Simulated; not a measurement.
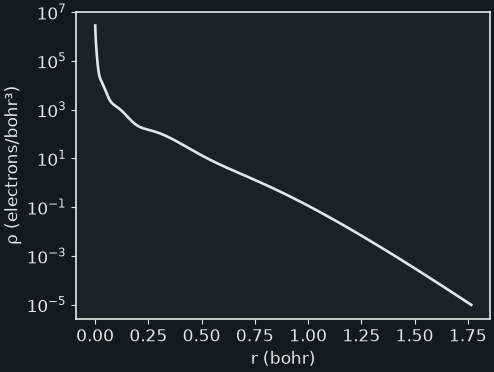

System: the neptunium ion Np²⁹⁺, configuration [Kr] 4d10 4f14 5s2 5p2. All numbers are computed, not measured: scalar-relativistic Kohn-Sham, SCAN, spin-unpolarised, spherical densities, finite nucleus (the in-house radial solver).

The plot shows the electron density ρ(r) on a logarithmic scale.

**Describe it and give its main numbers.**

The density falls from 2.8×10⁶ electrons/bohr³ at the inner end (r = 0.00054 bohr) to 0.001 at r = 1.41 bohr, a common measure of the size of an atom or ion. The steps in the slope mark the shells; the radial density has its minima at 0.017, 0.074 and 0.21 bohr.

Cost: the run behind this took 0.12 s of wall time on one thread (processor not recorded).
